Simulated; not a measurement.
# Calculations on GaAsH4 and related structures

**1. Relaxation**

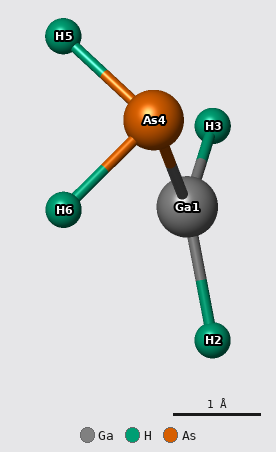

Starting structure of GaAsH₄. Style: ball-and-stick. Shown from a free direction.

It is one of the separated products of a reaction.

Computed with an electronic-structure code, RKS PBE0-D4/def2-TZVP.

Input file:
```yaml
crystal:
  periodic: [false, false, false]
  atoms:
    - {symbol: Ga, position_ang: [-1.022851, -0.383438, -0.982634]}
    - {symbol: H, position_ang: [-0.013775, -1.164011, -1.901689]}
    - {symbol: H, position_ang: [-1.917207, -1.155936, 0.054164]}
    - {symbol: As, position_ang: [-1.580252, 1.913088, -1.533646]}
    - {symbol: H, position_ang: [-1.661686, 2.339148, -0.075566]}
    - {symbol: H, position_ang: [-0.122986, 2.330320, -1.661934]}
basis:
  gaussian: {orbitals: def2-TZVP}
hamiltonian: {xc: pbe0, dispersion: d4}
relax: {f_tol: 0.005, max_steps: 200}
```

Launched with:
```bash
dft run in.yaml --threads 8 --pin off --events-out ev --progress --plain --max-ram 19148MiB
```

Q: Predict the outcome.

A: Over 4 accepted moves (5 points after the start) the energy falls by 0.016 eV. Largest force component: 0.27 eV/Å at the start, 0.0037 eV/Å at the end. The line search rejected the trial step at point 4 of the run, counted from 0. The atom that moves furthest after the best rigid fit is Ga1 (0.064 Å). By element the largest moves are Ga 0.064 Å, H 0.037 Å, As 0.007 Å. Among the contacts that change: Ga1–As4 2.427 → 2.413 Å. The run took 5.5 s on 8 threads of Arm Neoverse V1 (shared host).

The structure at the end:

```xyz
6

Ga   -1.0685   -0.3828   -1.0272
H     0.0061   -1.1396   -1.8856
H    -1.8992   -1.1307    0.0751
As   -1.5808    1.9197   -1.5353
H    -1.6615    2.3100   -0.0682
H    -0.1148    2.3027   -1.6602
```

After the run, drawn alike:

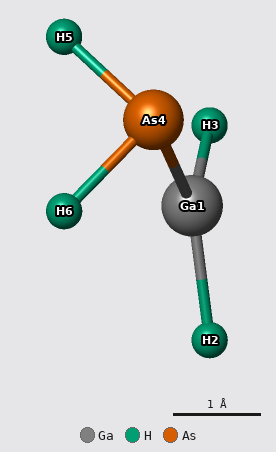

**2. Relaxation**

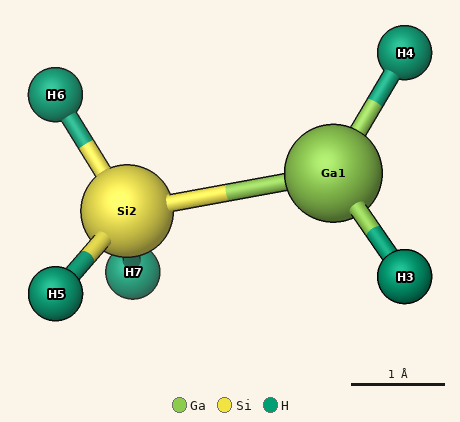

Starting structure of GaSiH5. Style: ball-and-stick. Shown from a free direction.

Method: RKS PBE0-D4/def2-TZVP.

Input file:
```yaml
crystal:
  periodic: [false, false, false]
  atoms:
    - {symbol: Ga, position_ang: [-0.572895, -1.126896, -0.545796]}
    - {symbol: Si, position_ang: [1.168611, -1.151053, 1.129440]}
    - {symbol: H, position_ang: [-0.207360, -1.223252, -2.072274]}
    - {symbol: H, position_ang: [-2.084282, -1.214192, -0.120224]}
    - {symbol: H, position_ang: [2.413146, -0.484313, 0.653020]}
    - {symbol: H, position_ang: [0.745514, -0.472121, 2.386608]}
    - {symbol: H, position_ang: [1.521879, -2.557918, 1.479238]}
basis:
  gaussian: {orbitals: def2-TZVP}
hamiltonian: {xc: pbe0, dispersion: d4}
relax: {f_tol: 0.005, max_steps: 200}
```

Launched with:
```bash
dft run in.yaml --threads 8 --pin off --events-out ev --progress --plain --max-ram 19148MiB
```

Q: What does the optimiser find from here?

A: The energy falls by 0.22 kcal/mol in 3 geometry steps. Largest force component: 0.3 eV/Å at the start, 0.0021 eV/Å at the end. The largest move after the best rigid fit is that of Ga1, 0.047 Å. Largest moves by element: Ga 0.047 Å, H 0.018 Å, Si 0.008 Å. Cost: 2.8 s on 8 threads of Arm Neoverse V1, with other jobs on the host.

Final geometry:

```xyz
7

Ga   -0.5672   -1.1732   -0.5401
Si    1.1721   -1.1451    1.1327
H    -0.2140   -1.2061   -2.0726
H    -2.0849   -1.1971   -0.1270
H     2.4156   -0.4828    0.6507
H     0.7432   -0.4705    2.3890
H     1.5199   -2.5550    1.4772
```

**3. Reaction**

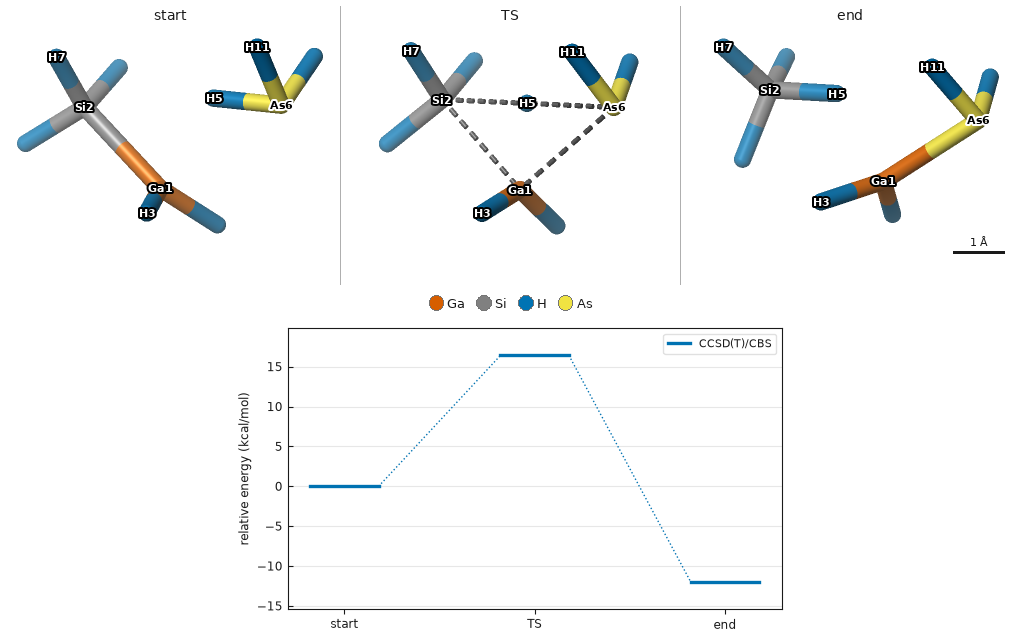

A reaction step of GaSiAsH₈, with its energy diagram. A stick model, seen at a tilt. Dashed sticks mark bonds that form or break.

Stationary points at PBE0-D4/def2-TZVP, single-point energies with CCSD(T)/CBS (def2-TZVPP where no basis is named). The energies are electronic, without zero-point or thermal terms, and both ends are the relaxed geometries reached downhill from the saddle, with any fragments still in contact. CCSD(T)/CBS stands for a frozen-core estimate: MP2 correlation extrapolated from def2-TZVPP and def2-QZVPP, CCSD(T) minus MP2 from the smaller set.

Q: What happens, and what does it cost?

A: Counted by bonded pieces, the start holds AsH₃ + GaSiH₅ and the end holds GaAsH₄ + SiH₄. From the start over the saddle to the end, bonds form: As–Ga (3.14 → 2.62 → 2.43 Å), H–Si (2.95 → 1.94 → 1.51 Å). Bonds break: Ga–Si (2.42 → 2.57 → 3.22 Å), As–H (1.56 → 1.99 → 3.32 Å). The saddle has one imaginary mode, 784i cm⁻¹. The end the end keeps a soft imaginary mode of 78i cm⁻¹, so it isn't quite a minimum. With CCSD(T)/CBS the barrier is 16.4 kcal/mol from the start and 28.4 kcal/mol from the end, and the end lies 12.0 kcal/mol below the start.
